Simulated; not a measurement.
# C₂HAlF₂: geometry relaxation

C₂HAlF₂, computed with RKS PBE0-D4/def2-SVPD.

Figures and captions count atoms from 1; the log counts them from 0 in places.

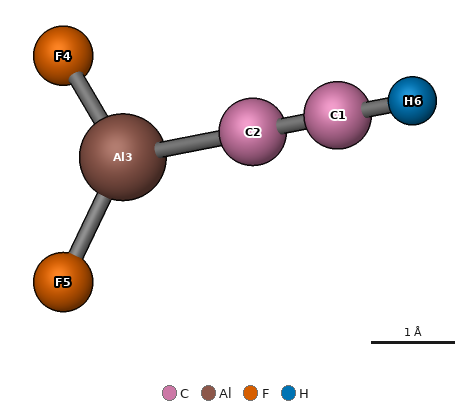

The structure as given in the input (ball-and-stick view, seen at a tilt; atoms are numbered from 1 in the order of the input). Sticks mark near contacts. Bond lengths as drawn: Al–C 1.88 Å, Al–F 1.68 Å, C–C 1.23 Å and C–H 1.08 Å.

### Input file
```yaml
crystal:
  periodic: [false, false, false]
  atoms:
    - { symbol: C, position_ang: [-1.021536, 0.683946, 1.392055] }
    - { symbol: C, position_ang: [-0.343682, 0.227028, 0.472467] }
    - { symbol: Al, position_ang: [0.691584, -0.473031, -0.938361] }
    - { symbol: F, position_ang: [0.678955, -2.115288, -1.289609] }
    - { symbol: F, position_ang: [1.654501, 0.526458, -1.883927] }
    - { symbol: H, position_ang: [-1.617722, 1.086887, 2.200974] }
basis:
  gaussian: { orbitals: def2-SVPD }
hamiltonian:
  xc: pbe0
  dispersion: d4
output:
  forces: true
relax:
  f_tol: 0.003
  max_steps: 120
```

Launched with:
```bash
dft run input.yaml --threads 1 --pin off --max-ram 2560MiB --backend cpu --events-out ev --progress --plain --runs-dir out
```

### The program's output
```
The last accepted step is kept in [file] (removed where the run ends without a failure and the disk answers)
Engine: dft, aarch64-unknown-linux-gnu
Functional definition: PBE0
  parameter a = 0.25
  parameter kappa = 0.804
  parameter beta = 0.06672455060314922
  exchange = (1 - a)*pbe_x(kappa = kappa, mu = beta*pi^2/3) + a*exact_x
  correlation = pbe_c(beta = beta)
1017 factors; their error is unknown
mean field evaluation 1: about -14098.1247 eV, gradient 5.9e1 eV
mean field evaluation 2: about -14091.4128 eV, gradient 8.9e1 eV
mean field evaluation 4: about -14104.9367 eV, gradient 2.6e0 eV
mean field evaluation 8: about -14104.9515 eV, gradient 1.1e-1 eV
mean field evaluation 16: about -14105.0443 eV, gradient 1.5e-5 eV
mean field -14105.04426079 eV, -518.3508158416 hartree, gradient 1.5e-5 eV, S^2 0.000000; 0 other end points of the search recorded, 0 dependent functions left out
the calculation of the forces begins
reference -14105.04429796 eV, -518.3508172077 hartree; 22, 22 occupied and 96, 96 virtual orbitals, 1017 factors
relax step   1: F+E_penalty+E_count = -14105.13296172 eV  Δ(F+E_penalty+E_count) = +0.000e0 eV  max|allowed force component| = 7.737e-1 eV/Å  Δτ_max = 0.0000 Å  (28 SCF iters, accepted)
these checks for a lower state are left out or cut short: starts, cluster_reference, orbital_swaps, neighbouring_geometries, increment
1017 factors; their error is unknown
mean field -14105.05816056 eV, -518.3513266489 hartree, gradient 2.3e-5 eV, S^2 0.000000; 0 other end points of the search recorded, 0 dependent functions left out
the calculation of the forces begins
reference -14105.05819763 eV, -518.3513280109 hartree; 22, 22 occupied and 96, 96 virtual orbitals, 1017 factors
relax step   2: F+E_penalty+E_count = -14105.14710677 eV  Δ(F+E_penalty+E_count) = -1.415e-2 eV  max|allowed force component| = 2.914e-1 eV/Å  Δτ_max = 0.0147 Å  (30 SCF iters, accepted)
these checks for a lower state are left out or cut short: starts, cluster_reference, orbital_swaps, neighbouring_geometries, increment
1017 factors; their error is unknown
mean field -14105.04942261 eV, -518.3510055350 hartree, gradient 1.8e-5 eV, S^2 0.000000; 0 other end points of the search recorded, 0 dependent functions left out
the calculation of the forces begins
reference -14105.04945962 eV, -518.3510068951 hartree; 22, 22 occupied and 96, 96 virtual orbitals, 1017 factors
relax step   3: F+E_penalty+E_count = -14105.13849757 eV  Δ(F+E_penalty+E_count) = +8.609e-3 eV  max|allowed force component| = 2.939e-1 eV/Å  Δτ_max = 0.0581 Å  (30 SCF iters, rejected (line search))
these checks for a lower state are left out or cut short: starts, cluster_reference, orbital_swaps, neighbouring_geometries, increment
1017 factors; their error is unknown
mean field evaluation 32: about -14104.9691 eV, gradient 1.2e0 eV
mean field -14105.06114097 eV, -518.3514361768 hartree, gradient 2.2e-5 eV, S^2 0.000000; 0 other end points of the search recorded, 0 dependent functions left out
the calculation of the forces begins
reference -14105.06117788 eV, -518.3514375333 hartree; 22, 22 occupied and 96, 96 virtual orbitals, 1017 factors
relax step   4: F+E_penalty+E_count = -14105.15021049 eV  Δ(F+E_penalty+E_count) = -3.104e-3 eV  max|allowed force component| = 1.677e-2 eV/Å  Δτ_max = 0.0111 Å  (30 SCF iters, accepted)
these checks for a lower state are left out or cut short: starts, cluster_reference, orbital_swaps, neighbouring_geometries, increment
1017 factors; their error is unknown
mean field -14105.06115139 eV, -518.3514365596 hartree, gradient 2.5e-5 eV, S^2 0.000000; 0 other end points of the search recorded, 0 dependent functions left out
the calculation of the forces begins
reference -14105.06118830 eV, -518.3514379162 hartree; 22, 22 occupied and 96, 96 virtual orbitals, 1017 factors
relax step   5: F+E_penalty+E_count = -14105.15021688 eV  Δ(F+E_penalty+E_count) = -6.398e-6 eV  max|allowed force component| = 4.512e-3 eV/Å  Δτ_max = 0.0005 Å  (21 SCF iters, accepted)
these checks for a lower state are left out or cut short: starts, cluster_reference, orbital_swaps, neighbouring_geometries, increment
1017 factors; their error is unknown
mean field -14105.06115224 eV, -518.3514365912 hartree, gradient 3.7e-6 eV, S^2 0.000000; 0 other end points of the search recorded, 0 dependent functions left out
the calculation of the forces begins
reference -14105.06118916 eV, -518.3514379477 hartree; 22, 22 occupied and 96, 96 virtual orbitals, 1017 factors
relax step   6: F+E_penalty+E_count = -14105.15021781 eV  Δ(F+E_penalty+E_count) = -9.297e-7 eV  max|allowed force component| = 4.032e-3 eV/Å  Δτ_max = 0.0001 Å  (21 SCF iters, accepted)
these checks for a lower state are left out or cut short: starts, cluster_reference, orbital_swaps, neighbouring_geometries, increment
1017 factors; their error is unknown
mean field -14105.06115062 eV, -518.3514365314 hartree, gradient 2.2e-5 eV, S^2 0.000000; 0 other end points of the search recorded, 0 dependent functions left out
the calculation of the forces begins
reference -14105.06118753 eV, -518.3514378880 hartree; 22, 22 occupied and 96, 96 virtual orbitals, 1017 factors
relax step   7: F+E_penalty+E_count = -14105.15021843 eV  Δ(F+E_penalty+E_count) = -6.133e-7 eV  max|allowed force component| = 8.488e-5 eV/Å  Δτ_max = 0.0003 Å  (21 SCF iters, accepted)
1017 factors; their error is unknown
mean field evaluation 64: about -14105.0612 eV, gradient 2.1e-3 eV
```

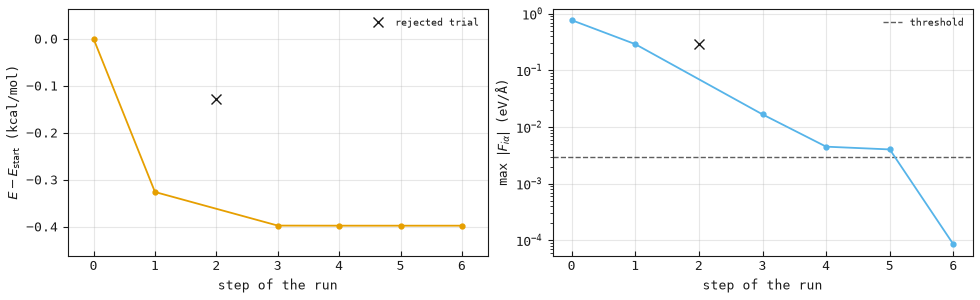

Progress of the relaxation, step by step (the first geometry is step 0 here and step 1 in the log).

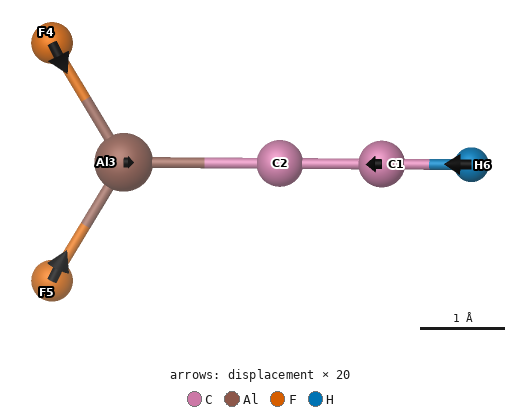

The starting structure with the displacements as black arrows, magnified 20 times (ball-and-stick view, seen on its broad side). The two geometries are laid on each other by the best rigid fit. The largest moves after the best rigid fit, 0.021 Å, are those of F4 and F5. By element the largest moves are F 0.021 Å, H 0.017 Å, C 0.010 Å, Al 0.006 Å. Among the contacts that change: Al3–F4 1.679 → 1.662 Å, C1–C2 1.230 → 1.219 Å, C1–H6 1.083 → 1.076 Å, C2–Al3 1.885 → 1.880 Å. The energy falls by 0.40 kcal/mol in 6 geometry steps. The largest force component goes from 0.77 to under 0.0001 eV/Å. The line search rejected the trial step at point 2 (counted from 0) and went back. (Atoms are counted from 1 in the order of the input.)

```
mean field -14105.06115062 eV, -518.3514365314 hartree, gradient 2.2e-5 eV, S^2 0.000000; 1 other end points of the search recorded, 0 dependent functions left out
the calculation of the forces begins
reference -14105.06118753 eV, -518.3514378880 hartree; 22, 22 occupied and 96, 96 virtual orbitals, 1017 factors
Total energy: -14105.15025534 eV, -518.3547110696 hartree
Atom 0 at    -1.016372     0.680656     1.384390 Å, force    -0.000062     0.000023    -0.000031 eV/Å
Atom 1 at    -0.346049     0.227865     0.472530 Å, force     0.000059    -0.000085    -0.000036 eV/Å
Atom 2 at     0.687886    -0.470604    -0.933924 Å, force     0.000042     0.000024    -0.000019 eV/Å
Atom 3 at     0.680804    -2.094698    -1.285862 Å, force    -0.000059     0.000018     0.000064 eV/Å
Atom 4 at     1.643822     0.512505    -1.872685 Å, force    -0.000044     0.000037     0.000050 eV/Å
Atom 5 at    -1.607991     1.080276     2.189149 Å, force     0.000065    -0.000018    -0.000029 eV/Å
Dipole moment:    -0.295833     0.199829     0.402406 e Å
```

### Trajectory as extended XYZ (Å, eV, eV/Å), 7 frames, from step=1 to step=7
```
6
Properties=species:S:1:pos:R:3:forces:R:3 step=1 energy=-14105.13296
C    -1.0215    0.6839    1.3921    0.4951  -0.3306  -0.6707
C    -0.3437    0.2270    0.4725   -0.5724   0.3834   0.7737
Al    0.6916   -0.4730   -0.9384    0.2063  -0.1413  -0.2832
F     0.6790   -2.1153   -1.2896    0.0193   0.5112   0.0916
F     1.6545    0.5265   -1.8839   -0.2890  -0.3264   0.2788
H    -1.6177    1.0869    2.2010    0.1407  -0.0963  -0.1902
6
Properties=species:S:1:pos:R:3:forces:R:3 step=2 energy=-14105.14711
C    -1.0164    0.6805    1.3850   -0.0564   0.0406   0.0771
C    -0.3465    0.2282    0.4732    0.0322  -0.0268  -0.0597
Al    0.6852   -0.4702   -0.9363    0.1551  -0.0959  -0.1684
F     0.6790   -2.1053   -1.2841    0.0048   0.2914   0.0452
F     1.6492    0.5216   -1.8753   -0.1705  -0.1849   0.1517
H    -1.6084    1.0811    2.1911    0.0348  -0.0244  -0.0459
6
Properties=species:S:1:pos:R:3:forces:R:3 step=3 energy=-14105.13850 accepted=F
C    -1.0155    0.6798    1.3831   -0.0828   0.0598   0.1214
C    -0.3277    0.2246    0.4879    0.1799  -0.0799  -0.0547
Al    0.7291   -0.4780   -0.8990   -0.2162   0.0138  -0.2939
F     0.6575   -2.0921   -1.3021    0.0957   0.0758   0.0924
F     1.6220    0.5190   -1.8898    0.0396  -0.0764   0.1266
H    -1.6232    1.0825    2.1736   -0.0162   0.0069   0.0083
6
Properties=species:S:1:pos:R:3:forces:R:3 step=4 energy=-14105.15021
C    -1.0165    0.6806    1.3843    0.0009   0.0005  -0.0002
C    -0.3462    0.2280    0.4724   -0.0050   0.0027   0.0064
Al    0.6875   -0.4703   -0.9335    0.0126  -0.0084  -0.0168
F     0.6811   -2.0945   -1.2860   -0.0015   0.0061   0.0030
F     1.6440    0.5121   -1.8728   -0.0045  -0.0020   0.0048
H    -1.6077    1.0802    2.1892   -0.0025   0.0011   0.0027
6
Properties=species:S:1:pos:R:3:forces:R:3 step=5 energy=-14105.15022
C    -1.0165    0.6806    1.3845    0.0023  -0.0008  -0.0025
C    -0.3462    0.2280    0.4725    0.0009  -0.0011  -0.0015
Al    0.6877   -0.4705   -0.9338    0.0035  -0.0023  -0.0045
F     0.6810   -2.0947   -1.2860   -0.0008   0.0035   0.0016
F     1.6440    0.5123   -1.8728   -0.0025  -0.0012   0.0026
H    -1.6079    1.0802    2.1893   -0.0034   0.0020   0.0042
6
Properties=species:S:1:pos:R:3:forces:R:3 step=6 energy=-14105.15022
C    -1.0165    0.6807    1.3845    0.0034  -0.0016  -0.0040
C    -0.3462    0.2280    0.4725   -0.0003  -0.0002   0.0002
Al    0.6878   -0.4705   -0.9339    0.0005  -0.0002  -0.0005
F     0.6810   -2.0946   -1.2860   -0.0006   0.0005   0.0008
F     1.6440    0.5123   -1.8728   -0.0007   0.0003   0.0008
H    -1.6079    1.0802    2.1893   -0.0023   0.0012   0.0027
6
Properties=species:S:1:pos:R:3:forces:R:3 step=7 energy=-14105.15022
C    -1.0164    0.6807    1.3844   -0.0001   0.0000   0.0000
C    -0.3460    0.2279    0.4725    0.0001  -0.0001   0.0000
Al    0.6879   -0.4706   -0.9339    0.0000   0.0000   0.0000
F     0.6808   -2.0947   -1.2859   -0.0001   0.0000   0.0001
F     1.6438    0.5125   -1.8727    0.0000   0.0000   0.0001
H    -1.6080    1.0803    2.1891    0.0001   0.0000   0.0000
```

### Results in brief

```json
{"quantity": "outcome", "value": "converged"}
{"quantity": "total energy", "value": "−14105.1503 eV"}
{"quantity": "mean-field energy", "value": "−14105.0612 eV"}
{"quantity": "largest force (length of the vector) at the end", "value": "under 0.001 eV/Å"}
{"quantity": "hardware", "value": "1 thread of Arm Neoverse V2, 112 GiB of memory available, shared host"}
{"quantity": "wall time", "value": "32 s"}
{"quantity": "peak memory", "value": "0.22 GiB"}
```
